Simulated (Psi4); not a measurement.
**CHAuO (Au(CO)H): HF/def2-TZVPPD (density fitting, core potential)**

Aim: the vertical ionisation energy of CHAuO (Au(CO)H) at HF/def2-TZVPPD (density fitting, core potential), from 2 runs. 

The results are computed with Psi4 1.11.

3 further runs of the same task are left out: 3 set aside as unsound or not needed.

### 1 The molecule

The species is CHAuO (4 atoms), meant as a singlet with charge 0. As SMILES, `[H][Au]<-[C-]#[O+]`. Geometry: a GFN2-xTB relaxation, a rough one for these elements and not checked as a minimum.

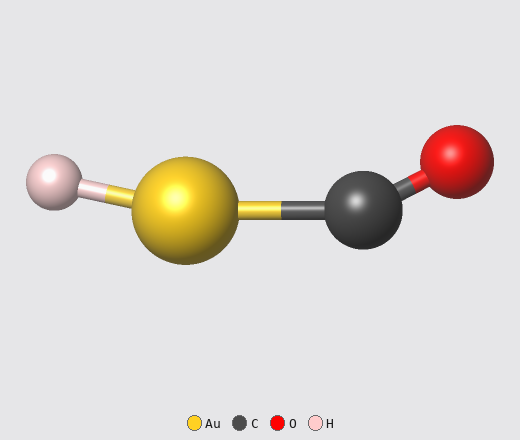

Viewed from a chosen angle; gold amber, carbon dark grey, oxygen red, hydrogen pink.

### 2 The energy at HF/def2-TZVPPD (density fitting, core potential)

The input, calc.dat:

```
memory 1600 mb

molecule {
  0 1
  Au    -0.191340     0.186600    -0.826540
  C     -0.149280     0.119090     1.061670
  O      0.303560    -0.306400     2.012850
  H      0.037070     0.000710    -2.247970
}


energy_value, wavefunction = energy("hf/def2-TZVPPD", return_wfn=True)
print_variables()
```

The run is started by

```
$ psi4 -i calc.dat -o calc.out -n 1
```

calc.out:

```text
[...]
    !!!  WARNING: ECP capability is in beta. Please check occupations closely.  !!!
[...]
  Running in c1 symmetry.
[...]
  Nuclear repulsion =   90.657718296986118
[...]
  Multiplicity = 1
[...]
  Nalpha       = 17
  Nbeta        = 17
[...]
    Number of basis functions: 153
[...]
   @DF-RHF iter   1:  -248.08005653115885   -7.30913e-01   2.11533e-03 ADIIS/DIIS
[...]
   @DF-RHF iter   9:  -248.13313852172720   -5.83824e-08   3.77113e-07 DIIS
[...]
    Orbital Energies [Eh]
    ---------------------
    Doubly Occupied:
       1A    -20.700917     2A    -11.423701     3A     -4.765528
       4A     -2.809823     5A     -2.788846     6A     -2.788528
       7A     -1.552409     8A     -0.860422     9A     -0.752730
      10A     -0.682927    11A     -0.682386    12A     -0.532898
      13A     -0.516014    14A     -0.502928    15A     -0.502881
      16A     -0.486939    17A     -0.369768
[...]
  @DF-RHF Final Energy:  -248.13313852172720
   => Energetics <=
    Nuclear Repulsion Energy =             90.6577182969861184
    One-Electron Energy =                -572.1424581675198624
    Two-Electron Energy =                 233.3516013488065539
    Total Energy =                       -248.1331385217272043
[...]
 Multipole Moments:
 ------------------------------------------------------------------------------------
     Multipole            Electronic (a.u.)      Nuclear  (a.u.)        Total (a.u.)
 ------------------------------------------------------------------------------------
 L = 1.  Multiply by 2.5417464519 to convert [e a0] to [Debye]
 Dipole X            :         -6.1670518            5.9306132           -0.2364386
 Dipole Y            :          6.2441446           -6.0440894            0.2000552
 Dipole Z            :        -41.7451840           42.6999408            0.9547568
 Magnitude           :                                                    1.0037360
[...]
```

Wall time 4.2 s (1 thread of Intel Xeon Platinum 8259CL at 2.50GHz (Skylake/Cascade Lake), shared host); peak memory 0.31 GiB.

### 3 The doublet cation, same level

The input, job.py:

```python
import psi4

psi4.set_memory(1600000000)
psi4.set_num_threads(1)
psi4.set_output_file('chauo.out', False)

mol = psi4.geometry("""
1 2
Au    -0.191340     0.186600    -0.826540
C     -0.149280     0.119090     1.061670
O      0.303560    -0.306400     2.012850
H      0.037070     0.000710    -2.247970
units angstrom
""")

psi4.set_options(dict(reference='rohf'))

e = psi4.energy("scf/def2-TZVPPD")
print('E =', round(e, 9))
```

The run is started by

```
$ python job.py
```

chauo.out:

```text
[...]
    !!!  WARNING: ECP capability is in beta. Please check occupations closely.  !!!
[...]
  Running in c1 symmetry.
[...]
  Nuclear repulsion =   90.657718296986118
[...]
  Multiplicity = 2
[...]
  Nalpha       = 17
  Nbeta        = 16
[...]
    Number of basis functions: 153
[...]
   @DF-ROHF iter   1:  -247.73140007181837   -3.82256e-01   1.67671e-03 DIIS
[...]
   @DF-ROHF iter  11:  -247.80191792467122   -4.54739e-07   5.77189e-07 DIIS
[...]
    Orbital Energies [Eh]
    ---------------------
    Doubly Occupied:
       1A    -20.915129     2A    -11.633193     3A     -5.070409
       4A     -3.113594     5A     -3.096261     6A     -3.096176
       7A     -1.753886     8A     -1.083676     9A     -0.983044
      10A     -0.893136    11A     -0.892026    12A     -0.814383
      13A     -0.810395    14A     -0.803873    15A     -0.803862
      16A     -0.756489
    Singly Occupied:
      17A     -0.481577
[...]
  @DF-ROHF Final Energy:  -247.80191792467122
   => Energetics <=
    Nuclear Repulsion Energy =             90.6577182969861184
    One-Electron Energy =                -563.2012379409949290
    Two-Electron Energy =                 224.7416017193376376
    Total Energy =                       -247.8019179246711872
[...]
 Multipole Moments:
 ------------------------------------------------------------------------------------
     Multipole            Electronic (a.u.)      Nuclear  (a.u.)        Total (a.u.)
 ------------------------------------------------------------------------------------
 L = 1.  Multiply by 2.5417464519 to convert [e a0] to [Debye]
 Dipole X            :         -6.0618355            5.9306132           -0.1312223
 Dipole Y            :          6.1574844           -6.0440894            0.1133950
 Dipole Z            :        -42.3354492           42.6999408            0.3644917
 Magnitude           :                                                    0.4036482
[...]
```

On the terminal:

```text
E = -247.801917925
```

Wall time 3.9 s (1 thread of Intel Xeon Platinum 8259CL at 2.50GHz (Skylake/Cascade Lake), shared host); peak memory 0.28 GiB.

### 4 What came out

At HF/def2-TZVPPD (density fitting, core potential):

| quantity | value |
| --- | --- |
| singlet CHAuO: total energy | -248.13314 Eh |
| singlet CHAuO: dipole moment | 2.55 D |
| singlet CHAuO: HOMO energy | -10.06 eV |
| singlet CHAuO: LUMO energy | 1.08 eV |
| singlet CHAuO: HOMO–LUMO gap | 11.14 eV |
| doublet cation: total energy | -247.80192 Eh |
| vertical ionisation energy (to the doublet cation) | 9.013 eV |

Removing an electron at fixed nuclei costs 9.01 eV (208 kcal/mol). −ε(HOMO) before ionisation, 10.06 eV, is 1.05 eV above this ionisation energy.
